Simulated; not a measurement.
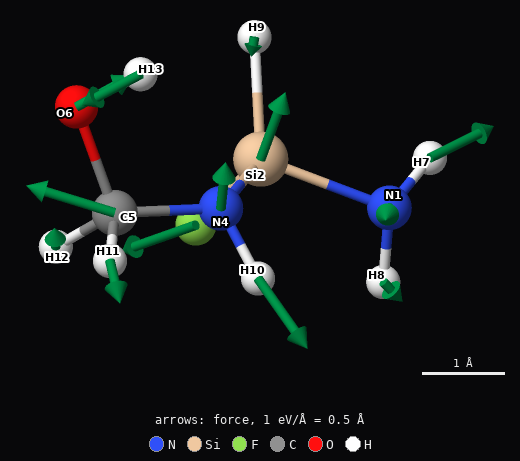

Starting geometry of CH7FN2OSi with the computed forces as green arrows. The picture is a ball-and-stick view, seen from a free direction.

The run was meant to prepare an end point of a later path (inversion) calculation, from a guessed geometry; whether the relaxed structure still is that end point isn't judged here.

Level of theory: RKS r2SCAN-D4/6-31G* in the program. Settings: no spin polarisation; force threshold 0.015 eV/Å; at most 40 steps.

Is this structure relaxed? If not, where do the atoms go?

Answer. It isn't relaxed: the largest force vector, on the F atom, is 2.81 eV/Å. The final displacements have little in common with the starting forces (cosine between the two patterns 0.04). The energy falls by 0.931 eV in 11 accepted moves (12 points after the start). Largest force component: 2.6 eV/Å at the start, 0.009 eV/Å at the end. The line search rejected the trial step at point 3 of the run, counted from 0. The atom that moves furthest after the best rigid fit is an H atom (0.91 Å). Largest moves by element: H 0.91 Å, F 0.63 Å, N 0.27 Å, O 0.17 Å, C 0.10 Å, Si 0.02 Å. Near-neighbour distances that change, for instance: F–Si 1.562 → 1.615 Å, N–Si 1.674 → 1.726 Å, C–N 1.395 → 1.443 Å, H–O 1.018 → 0.971 Å. Among the angles between lasting bonds that change: Si–N–H 106.6° → 120.5°, N–Si–F 103.4° → 117.0°, Si–N–H 107.7° → 120.5°. Cost: 66 s on 2 threads of Arm Neoverse V1, with other jobs on the host, peak memory 0.21 GiB.
